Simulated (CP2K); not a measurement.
**C4H8Sn (SMILES C#[C][SnH]([CH3])[CH3]), step by step**

Aim: a geometry optimisation (GFN2-xTB), then vibrational wavenumbers of C4H8Sn. 

The calculation is run with CP2K 2026.2.

1 further run of the same task is left out (set aside as unsound or not needed).

## (1) The system as given

C4H8Sn has 13 atoms, charge 0, and is taken as a singlet. As SMILES, `C#[C][SnH]([CH3])[CH3]`. All atoms were displaced at random from a relaxed shape. The run starts from this shape.

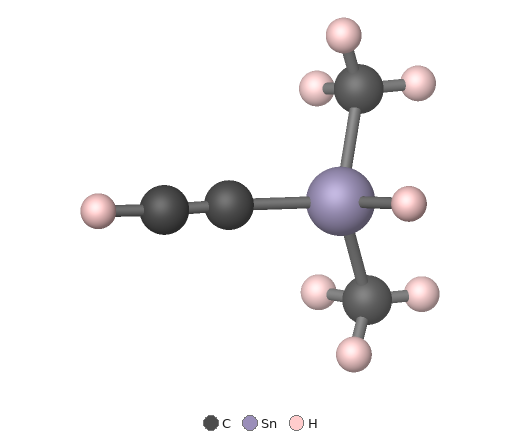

Viewed from a chosen angle; carbon dark grey, tin purple, hydrogen pink.

## (2) A structure relaxation at GFN2-xTB (run 1)

Contents of mol.inp:

```
&FORCE_EVAL
  METHOD QS
  &DFT
    &QS
      METHOD XTB
      EPS_DEFAULT 1.0E-10
      &XTB
        GFN_TYPE TBLITE
        &TBLITE
          METHOD GFN2
        &END TBLITE
        CHECK_ATOMIC_CHARGES F
      &END XTB
    &END QS
    &POISSON
      PERIODIC NONE
      POISSON_SOLVER ANALYTIC
    &END POISSON
    &SCF
      SCF_GUESS ATOMIC
      EPS_SCF 1.0E-07
      MAX_SCF 150
      ADDED_MOS 4
      &DIAGONALIZATION
        ALGORITHM STANDARD
      &END DIAGONALIZATION
      &MIXING
        METHOD DIRECT_P_MIXING
        ALPHA 0.4
      &END MIXING
      &SMEAR ON
        METHOD FERMI_DIRAC
        ELECTRONIC_TEMPERATURE [K] 300
      &END SMEAR
    &END SCF
    &PRINT
      &MOMENTS
        PERIODIC F
        REFERENCE COM
        MAX_MOMENT 1
      &END MOMENTS
      &MULLIKEN OFF
      &END MULLIKEN
      &HIRSHFELD OFF
      &END HIRSHFELD
    &END PRINT
  &END DFT
  &SUBSYS
    &CELL
      ABC 20 22 20.6
      PERIODIC NONE
    &END CELL
    &COORD
      UNIT bohr
      C     -2.4757245     5.2381696     0.0382235
      C     -1.2505603     3.3998346    -0.2021761
      Sn     0.9753821     0.3563967    -0.5520986
      C      2.1461242    -1.2179153     3.1294375
      C     -1.0014887    -2.4792130    -2.7015373
      H     -3.8007268     7.0436045     0.2109804
      H      3.6689430     1.0784573    -2.2802418
      H      3.0634842     0.3771893     4.1163224
      H      3.1179083    -2.8542008     2.9226504
      H      0.2390107    -1.5921245     4.0731648
      H      0.0309707    -4.3254565    -2.8580709
      H     -2.7181839    -3.0840141    -1.5067334
      H     -1.7391093    -1.7902056    -4.5784776
    &END COORD
    &TOPOLOGY
      &CENTER_COORDINATES
      &END CENTER_COORDINATES
    &END TOPOLOGY
  &END SUBSYS
&END FORCE_EVAL
&MOTION
  &GEO_OPT
    OPTIMIZER LBFGS
    MAX_ITER 100
    MAX_FORCE 1.0E-04
    RMS_FORCE 6.7E-05
  &END GEO_OPT
  &PRINT
    &TRAJECTORY
      &EACH
        GEO_OPT 1
      &END EACH
    &END TRAJECTORY
    &FORCES ON
      &EACH
        GEO_OPT 1
      &END EACH
    &END FORCES
    &RESTART OFF
    &END RESTART
    &RESTART_HISTORY OFF
    &END RESTART_HISTORY
  &END PRINT
&END MOTION
&GLOBAL
  PROJECT mol
  RUN_TYPE GEO_OPT
  PRINT_LEVEL LOW
&END GLOBAL
```

Launch:

```
OMP_NUM_THREADS=1 cp2k.psmp -i mol.inp -o mol.out
```

Standard output:

```text
CP2K| version string:                                       CP2K version 2026.2
[...]
 GLOBAL| Method name                                                        CP2K
[...]
 GLOBAL| Run type                                                        GEO_OPT
[...]
                             - Atoms:                                         13
[...]
                             - Spherical basis functions:                     33
[...]
 Number of electrons:                                                         28
[...]
  *** SCF run converged in    23 steps ***
[...]
 ENERGY| Total FORCE_EVAL ( QS ) energy [hartree]            -14.575262484197415
[...]
 OPT| Step number                                                              1
[...]
 OPT| Total energy [hartree]                                      -14.5905376391
[...]
 OPT| Step number                                                             42
[...]
 OPT| Total energy [hartree]                                      -14.6040049887
[...]
 OPT| Step number                                                             43
[...]
 OPT| Total energy [hartree]                                      -14.6040050442
[...]
 ***                    GEOMETRY OPTIMIZATION COMPLETED                      ***
[...]
  *** SCF run converged in     1 steps ***
[...]
  Fermi energy:                                                -0.23162549626406
[...]
 TB_DIPOLE| Moment [Debye]          0.06009610      -0.32914994       0.05129671
 TB_DIPOLE| Derivative [a.u.]       0.00000000       0.00000000       0.00000000
 ENERGY| Total FORCE_EVAL ( QS ) energy [hartree]            -14.604005044190606
[...]
```

Run time: 2.2 s. Hardware: 1 thread of Arm Neoverse V1, shared host.

Step by step:

```
step  energy from the first frame kept (eV)  largest force (eV/Å)
   1                                 0.0000                6.4567
   3                                -0.2961                0.7875
   5                                -0.3393                0.4737
   7                                -0.3547                0.6112
   9                                -0.3587                0.1018
  11                                -0.3627                0.1791
  13                                -0.3641                0.0358
  15                                -0.3645                0.1411
  17                                -0.3647                0.0255
  19                                -0.3649                0.0433
  21                                -0.3651                0.1052
  23                                -0.3654                0.0278
  25                                -0.3655                0.0673
  27                                -0.3658                0.0646
  29                                -0.3660                0.0539
  31                                -0.3662                0.0293
  33                                -0.3663                0.0287
  35                                -0.3664                0.0141
  37                                -0.3664                0.0087
  39                                -0.3664                0.0530
  41                                -0.3665                0.0097
  43                                -0.3665                0.0057
  44                                -0.3665                0.0057
```

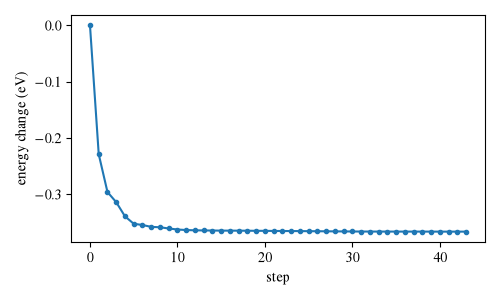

Energy along the run.

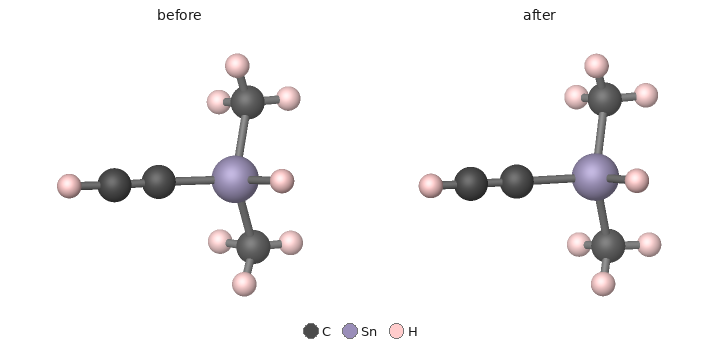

Before and after, at one scale.

After the run. Bond lengths: C1–C2 1.202 Å, C2–Sn3 2.087 Å, Sn3–C4 2.170 Å, Sn3–C5 2.170 Å, C1–H6 1.053 Å, Sn3–H7 1.690 Å, C4–H8 1.083 Å, C4–H9 1.084 Å, C4–H10 1.084 Å, C5–H11 1.084 Å, C5–H12 1.084 Å, C5–H13 1.083 Å. Some angles: C1–C2–Sn3 178.4°, C2–Sn3–C4 108.9°, C2–Sn3–C5 108.8°, C4–Sn3–C5 112.4°, C2–C1–H6 179.5°, C2–Sn3–H7 104.7°, C4–Sn3–H7 110.9°, C5–Sn3–H7 110.9°, Sn3–C4–H8 110.8°, Sn3–C4–H9 110.3°.

## (3) The harmonic vibrations at GFN2-xTB (run 2)

Contents of gas.inp:

```
&GLOBAL
  PROJECT_NAME gas
  RUN_TYPE VIBRATIONAL_ANALYSIS
  PRINT_LEVEL LOW
&END GLOBAL

&FORCE_EVAL
  METHOD QS
  &DFT
    &QS
      METHOD XTB
      EPS_DEFAULT 1.0E-10
      &XTB
        GFN_TYPE TBLITE
        &TBLITE
          METHOD GFN2
        &END TBLITE
        CHECK_ATOMIC_CHARGES F
      &END XTB
    &END QS
    &POISSON
      PERIODIC NONE
      POISSON_SOLVER ANALYTIC
    &END POISSON
    ! SCF settings
    &SCF
      SCF_GUESS ATOMIC
      EPS_SCF 1.0E-08
      MAX_SCF 150
      ADDED_MOS 4
      &DIAGONALIZATION
        ALGORITHM STANDARD
      &END DIAGONALIZATION
      &MIXING
        METHOD DIRECT_P_MIXING
        ALPHA 0.4
      &END MIXING
      &SMEAR ON
        METHOD FERMI_DIRAC
        ELECTRONIC_TEMPERATURE [K] 300
      &END SMEAR
    &END SCF
    ! extra output
    &PRINT
      &MOMENTS
        PERIODIC F
        REFERENCE COM
        MAX_MOMENT 1
      &END MOMENTS
      &MULLIKEN OFF
      &END MULLIKEN
      &HIRSHFELD OFF
      &END HIRSHFELD
    &END PRINT
  &END DFT
  &SUBSYS
    &CELL
      ABC 19.8 21.9 20.6
      PERIODIC NONE
    &END CELL
    &COORD
      UNIT bohr
      C     16.4360385    24.7295098    19.7146037
      C     17.7543643    22.8951413    19.4763621
      Sn    19.9610391    19.6470252    19.1041844
      C     21.0059103    18.3167582    22.8388350
      C     17.8399595    16.8477833    16.9884338
      H     15.2935819    26.3472287    19.9152983
      H     22.5363787    20.5977578    17.4721999
      H     22.0498630    19.7543333    23.8557552
      H     22.1715651    16.6387626    22.6935982
      H     19.3196906    17.8552493    23.9076244
      H     18.9758285    15.1689696    16.6933115
      H     16.1517254    16.3250813    18.0253265
      H     17.2810768    17.5897956    15.1642490
    &END COORD
    &TOPOLOGY
      &CENTER_COORDINATES
      &END CENTER_COORDINATES
    &END TOPOLOGY
  &END SUBSYS
&END FORCE_EVAL

! normal modes by finite differences
&VIBRATIONAL_ANALYSIS
  DX 0.01
  INTENSITIES T
  NPROC_REP 1
  ! extra output
  &PRINT
    &PROGRAM_RUN_INFO ON
    &END PROGRAM_RUN_INFO
  &END PRINT
&END VIBRATIONAL_ANALYSIS
```

Launch:

```
OMP_NUM_THREADS=1 cp2k.psmp gas.inp > gas.out
```

Standard output:

```text
CP2K| version string:                                       CP2K version 2026.2
[...]
 GLOBAL| Method name                                                        CP2K
[...]
 GLOBAL| Run type                                           VIBRATIONAL_ANALYSIS
[...]
                             - Atoms:                                         13
[...]
                             - Spherical basis functions:                     33
[...]
  Dipole moment [Debye]
    X=    0.00221143 Y=    0.00277452 Z=   -0.00037912     Total=     0.00356821
 VIB| REPLICA Nr.    1- Energy and Forces for particle:    6  coordinate: Z - DZ
[...]
 VIB|Frequency (cm^-1)  8.4312272327E+01    8.7423829088E+01    8.8839512867E+01
 VIB|IR int (KM/Mole)   8.5501041880E-02    1.3360860191E-01    2.2062844234E-03
[...]
 VIB|Frequency (cm^-1)  3.0416486225E+03    3.0442044704E+03    3.0461693067E+03
 VIB|IR int (KM/Mole)   1.2919421960E+01    7.1758777833E+00    2.2335482598E+01
[...]
 VIB|Frequency (cm^-1)  3.0541227843E+03    3.0545493683E+03    3.3336187432E+03
 VIB|IR int (KM/Mole)   2.7227931832E+01    2.4097629878E+00    5.7035529742E-01
[...]
```

It took 3.9 s on 1 thread of Arm Neoverse V1, shared host.

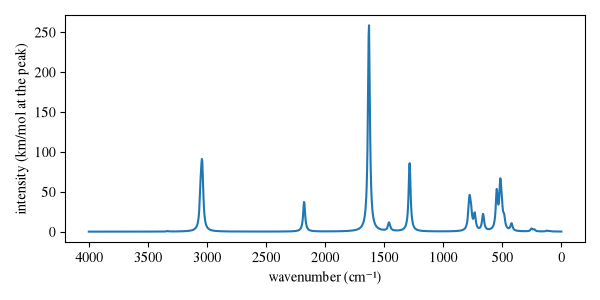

Harmonic infrared spectrum, unscaled, lines broadened by 10 cm⁻¹.

## (4) Summary of results

| quantity | value |
| --- | --- |
| run 1, GFN2-xTB: total energy at the end | -14.60401 Eh |
| run 1, GFN2-xTB: dipole moment (from atomic charges alone) | 0.34 D |
| run 2, GFN2-xTB: lowest harmonic wavenumber | 84 cm⁻¹ |
| run 2, GFN2-xTB: highest harmonic wavenumber | 3334 cm⁻¹ |
| run 2, GFN2-xTB: zero-point energy | 249.1 kJ/mol |

**Reading.** The dipole (run 1, GFN2-xTB) comes from point charges on the atoms alone, without atomic dipoles, so it is partial. The optimisation (run 1, GFN2-xTB) took 43 steps and changed the energy by -0.782 eV. All 33 modes (run 2, GFN2-xTB) are real, so the shape is a minimum at this level.
